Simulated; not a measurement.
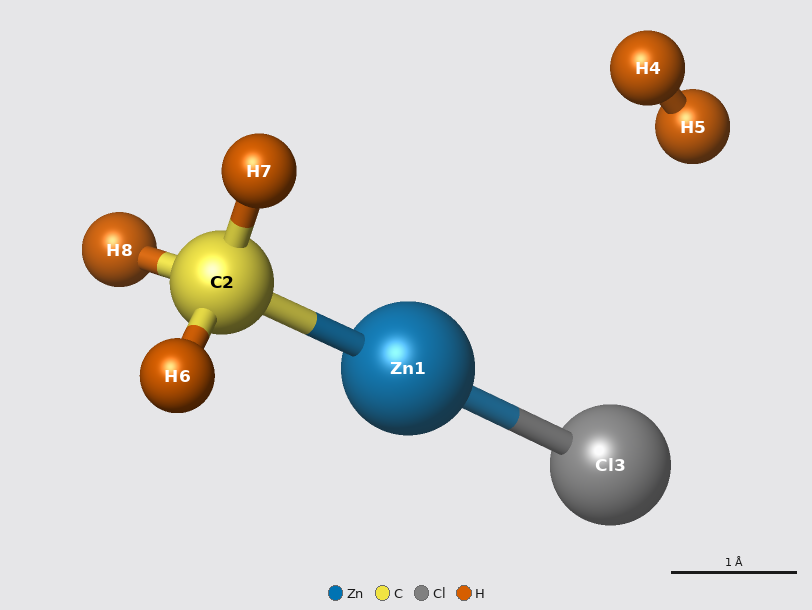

The atoms are numbered. The geometry was computed by an optimisation with PBE0-D4/def2-TZVP.

What are the angles C2–Zn1–Cl3, Zn1–C2–H6, Zn1–C2–H7, Zn1–C2–H8, H6–C2–H7, H6–C2–H8, H7–C2–H8?

```csv
angle,degrees
C2–Zn1–Cl3,179.3
Zn1–C2–H6,110.4
Zn1–C2–H7,110.2
Zn1–C2–H8,110.4
H6–C2–H7,108.6
H6–C2–H8,108.6
H7–C2–H8,108.6
```

Time and hardware: the PBE0-D4/def2-TZVP run behind this (8 atoms in its input) took 73 s on 4 threads of Intel Xeon at 2.5 GHz. The host was shared with other jobs. The program was a development build.
